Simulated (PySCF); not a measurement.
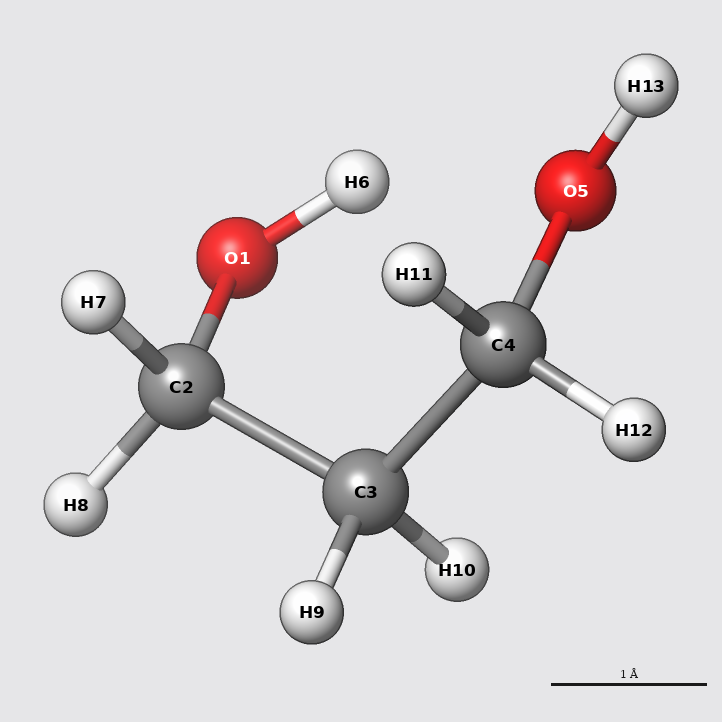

The geometry was computed by an optimisation with PBE0-D3(BJ)/def2-SVP. No frequency run is at hand to confirm it as a minimum.

List the bonds and their lengths.

| bond | length (Å) | order |
| --- | --- | --- |
| O1–C2 | 1.396 | single |
| O1–H6 | 0.968 | single |
| C2–C3 | 1.524 | single |
| C2–H7 | 1.114 | single |
| C2–H8 | 1.103 | single |
| C3–C4 | 1.515 | single |
| C3–H9 | 1.103 | single |
| C3–H10 | 1.103 | single |
| C4–O5 | 1.415 | single |
| C4–H11 | 1.108 | single |
| C4–H12 | 1.107 | single |
| O5–H13 | 0.962 | single |

The PBE0-D3(BJ)/def2-SVP geometry optimisation behind this (13 atoms in its input) took 23 s (wall time) on one thread of Intel Xeon 6975P-C, with a peak memory of 0.45 GiB. The host was shared, so the time is rough.
